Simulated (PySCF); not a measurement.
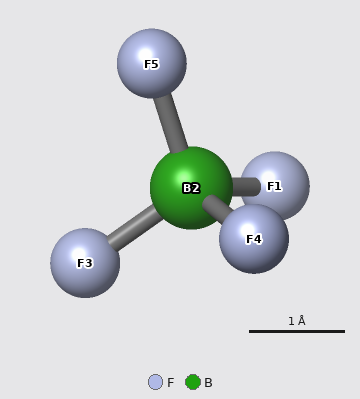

**Figure 1.** The structure (ball-and-stick view, seen at a tilt; atoms are numbered from 1 in the order of the input).

**NMR shielding calculation, with input and output: BF4 (charge −1)**

The run: NMR shielding calculation of BF4, charge −1, SMILES F[B-](F)(F)F. Method and program: GIAO PBE0/pcSseg-2 NMR shielding, non-relativistic, gas phase (PySCF 2.14.0).

The geometry comes from this level: PBE0-D3(BJ)/def2-SVP. Figures and captions count atoms from 1; the log counts them from 0 in places.

### Output
```
coarse grid: 5432 points
cycle   1  E = -424.1848204023  dE =  3.147e-01  |g| = 9.650e-01  |ddm| = 1.426e+00
cycle   2  E = -424.0862248684  dE =  9.860e-02  |g| = 1.327e+00  |ddm| = 8.241e-01
cycle   3  E = -424.3245227807  dE = -2.383e-01  |g| = 1.803e-02  |ddm| = 4.426e-01
cycle   4  E = -424.3245613024  dE = -3.852e-05  |g| = 6.054e-03  |ddm| = 1.096e-02
cycle   5  E = -424.3245684362  dE = -7.134e-06  |g| = 1.476e-03  |ddm| = 5.562e-03
final grid: 57624 points
cycle   6  E = -424.3105799722  dE = -1.443e-04  |g| = 5.175e-03  |ddm| = 2.587e-02
cycle   7  E = -424.3105793024  dE =  6.698e-07  |g| = 5.225e-03  |ddm| = 3.467e-03
cycle   8  E = -424.3105827769  dE = -3.474e-06  |g| = 7.871e-04  |ddm| = 1.863e-03
cycle   9  E = -424.3105828533  dE = -7.645e-08  |g| = 3.944e-05  |ddm| = 2.555e-04
cycle  10  E = -424.3105828534  dE = -5.559e-11  |g| = 3.142e-05  |ddm| = 2.155e-05
```

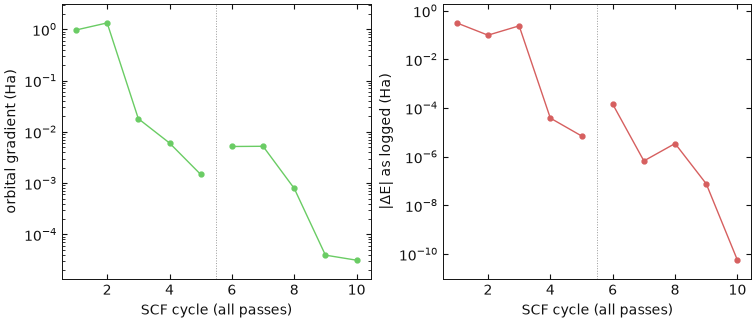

**Figure 2.** Convergence of the self-consistent field: orbital gradient and size of the energy change against the SCF cycle. The dotted line marks the change from a coarse to the final integration grid. The first 5 cycles use a coarse grid, the final grid takes over at cycle 6, and the field converges after 10 cycles in all.

```
converged SCF energy = -424.3105828534

GIAO shielding tensors (ppm)
atom      isotropic    diamagn.    paramagn.     s11        s22        s33       span
  0 F      350.549     472.374    -121.825    323.366    323.371    404.910     81.543
  1 B      100.919     183.548     -82.629    100.914    100.919    100.925      0.011
  2 F      350.586     472.377    -121.791    323.370    323.392    404.997     81.627
  3 F      350.562     472.377    -121.815    323.359    323.375    404.952     81.593
  4 F      350.548     472.379    -121.831    323.340    323.361    404.943     81.603
```

This output came from the following input.

### Input file
```
{"job": {"kind": "nmr", "xc": "PBE0", "basis": "pcSseg-2", "pop": false}, "charge": -1, "multiplicity": 1}
F      0.874491     0.557053    -0.945881
B     -0.000027    -0.000130    -0.000091
F     -0.839895    -0.931773    -0.630394
F      0.743606    -0.642509     1.002196
F     -0.778164     1.017319     0.573941
```

The first line tells a small driver script what to run in PySCF; the rest is the geometry in Å.

### Results in brief

| quantity | value |
| --- | --- |
| outcome | converged |
| total energy | −424.310583 hartree |
| HOMO | −4.70 eV |
| LUMO | 7.13 eV |
| isotropic shielding, F | 350.5 ppm |
| isotropic shielding, B | 100.9 ppm |
| hardware | 4 threads of Arm Neoverse V1, 24 GiB of memory available, shared host |
| wall time | 5.2 s (CPU time 7.2 s) |
| peak memory | 0.9 GiB |
